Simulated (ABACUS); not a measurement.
Input file:

```
INPUT_PARAMETERS
suffix              NiMoIrPdW
calculation         scf
basis_type          pw
pseudo_dir          ./
symmetry            1
dft_functional      GGA_X_PW91+GGA_C_PW91
ecutwfc             40
pseudo_rcut         10
nspin               2
nbands              55
ks_solver           dav
smearing_method     fd
smearing_sigma      0.00367493
scf_thr             1e-08
scf_nmax            100
mixing_type         broyden
mixing_beta         0.4
cal_force           1
cal_stress          1
ecutrho             320
out_chg             1
out_pot             2
out_elf             0
kpar                4
```

Launched as:

```sh
OMP_NUM_THREADS=1 mpirun -np 4 abacus > log
```

Below, planes, directions and counts refer to the conventional cell (a = 2.74 Å, b = 2.74 Å, c = 19.43 Å, α = 90.00°, β = 90.00°, γ = 90.00°).

Space group I4mm; a generated structure, not necessarily the stable one; spin-polarised, but the moments vanished.

All numbers below come from ABACUS 3.10.1, Kohn-Sham DFT of a periodic cell, PW91, GBRV ultrasoft 1.5 PBE.

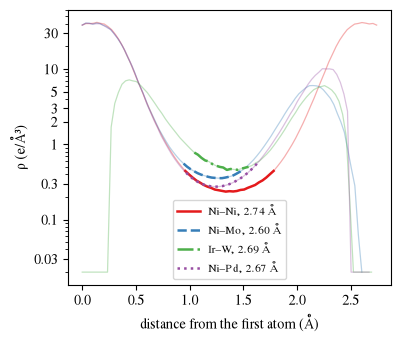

NiMoIrPdW. Valence electron density along straight lines between neighbouring atoms. Thin, pale parts lie inside the atomic spheres.

In a pseudopotential calculation such maps are meaningful between the atoms, not at the nuclei.

> Compare the contacts.

Ni–Ni (2.74 Å): ρ at the midpoint is about 0.24 e/Å³.
Ni–Mo (2.60 Å): ρ is about 0.35 e/Å³ halfway.
Ir–W (2.69 Å): ρ is about 0.46 e/Å³ halfway.
Ni–Pd (2.67 Å): the density is about 0.28 e/Å³ at the midpoint.
